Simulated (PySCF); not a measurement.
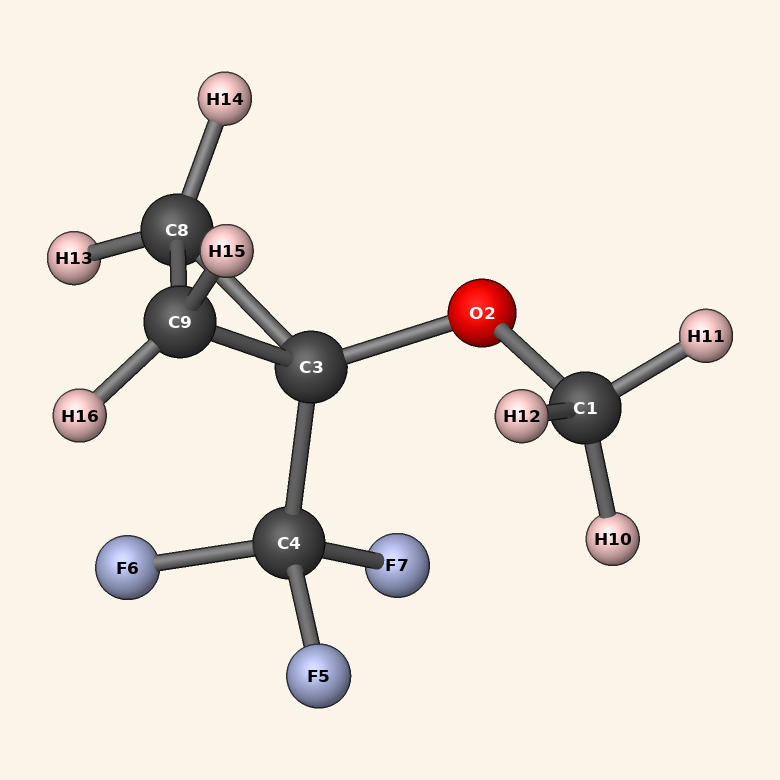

The questions are on isotropic NMR shieldings of the H atoms. Geometry: an end point of a reaction path computed with GFN2-xTB. Level of theory: GIAO PBE0/pcSseg-1 NMR shielding, non-relativistic, gas phase (PySCF 2.14.0).

List the isotropic NMR shieldings of the H atoms.

```
atom  σ (ppm)
 H10    27.87
 H11    28.05
 H12    28.43
 H13    30.42
 H14    30.63
 H15    30.74
 H16    30.97
```

Cost: the PBE0/pcSseg-1 NMR shielding run behind this (16 atoms in its input) needed 43 s of wall time on one thread of Arm Neoverse N1, with a peak memory of 0.91 GiB. The host was shared, so the time is rough.
